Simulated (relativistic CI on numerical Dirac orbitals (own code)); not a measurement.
```
atom V  Z=23  charge=2  electrons=21
nucleus A=51  rms_radius_fm=3.6002
hamiltonian dirac-coulomb  breit=on  qed=on  c_scale=1
orbitals kli  potential=per-configuration
slater_scale 0.9
correlation none
mixing on
configurations
  [Ar] 3d3
  [Ne] 3s2 3p5 3d4
end
absorption M2,3 T=10 lorentz=0.8 gauss=0.3
crystal_field D4h 10Dq=7600 Ds=840 Dt=720
```

Multiplet model: relativistic Dirac–Coulomb–Breit theory, one configuration a step, Slater integrals scaled by 0.9, 10 K, Voigt broadening (Lorentzian 0.8 eV, Gaussian 0.3 eV full widths), computed with a radial Dirac CI code. Dichroism is for the ground state at zero temperature, magnetised by an exchange field of 10 meV on Sz (linear: z less the mean of x and y).

The M₂,₃ X-ray absorption spectrum that results, with the strongest transitions as sticks:

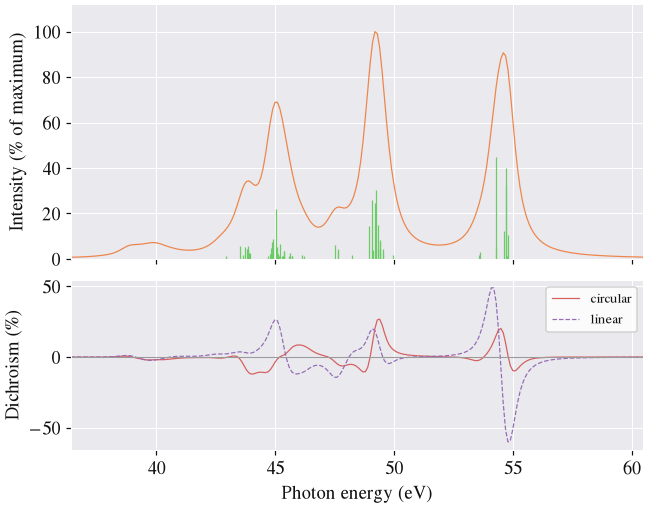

The main maxima lie at 39.9 eV (7), 43.9 eV (34), 45.0 eV (69), 49.2 eV (100) and 54.6 eV (91), heights in % of the largest; the centroid is at 49.1 eV. The ground state has S = 1.50. The circular dichroism (Δm = −1 less Δm = +1) is largest at 49.4 eV, 27 % of the isotropic maximum. The magnetised ground state has ⟨Lz⟩ = 0.04 and ⟨Sz⟩ = −1.47.

Limits of the model: free-ion energies, so absolute edge positions are off by a few eV from solids; core and valence shell share one n, so the strongest features autoionise and are far broader and can lie several eV off in experiment.
